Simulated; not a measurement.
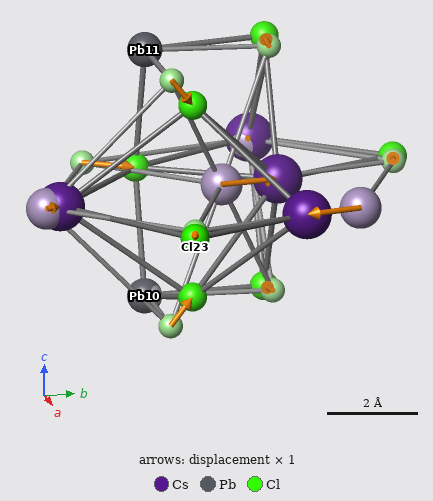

This is a relaxation of a defect cell of composition Cs$_{9}$Pb$_{8}$Cl$_{24}$ (cell charge +1). The starting structure is drawn faded, the final one solid; orange arrows show the displacements, at their true length.

The picture is a ball-and-stick view of the atoms within 5.0 Å of the atom that moves most (axes of the cell of the calculation (origin shifted)), seen slightly off an axis.

All numbers below come from DFT, PBEsol, PAW, plane waves. (plane-wave cutoff 420 eV; k-point mesh 1 × 1 × 1; mesh shifted by (0.25, 0.25, 0.25); no spin polarisation; atoms relaxed in a fixed cell; force threshold 0.03 eV/Å; at most 80 steps)

What did the optimiser do to the structure, and how much energy did it gain?

After 30 geometry steps the energy has fallen by 9.297 eV per cell of the calculation. The largest force component goes from 10 to 0.012 eV/Å. The atom that moves furthest is a Cs atom (1.40 Å along [−1 3 0]). Largest moves by element: Cs 1.40 Å, Cl 1.25 Å, Pb 0.11 Å. The cell stays as it was. Among the contacts that change: Cl–Cs 5.122 → 3.596 Å, Cl–Cs 5.086 → 3.594 Å, Cl–Cs 4.419 → 5.863 Å, Cl–Cs 4.380 → 5.813 Å. New near contacts form: Cl–Cs (5.09 → 3.59 Å), Cl–Cs (5.12 → 3.60 Å). Among the angles between lasting bonds that change: Cl–Cs–Cl 179.8° → 140.8°, Cl–Cs–Cl 178.6° → 140.6°, Cl–Cs–Cl 109.9° → 75.5°.

Limits of the set-up: the cell is charged, on a uniform background, and energies carry no finite-size correction.

Timing: the PBEsol relaxation behind this (41 atoms in its input) took 4.7 min on 7 threads of Arm Neoverse V2. Command: `dft run in.yaml --threads 7 --pin off --max-ram 13300MiB --runs-dir r --events-out ev --progress --plain`. The host was shared, so the time is rough. The program was a development build.
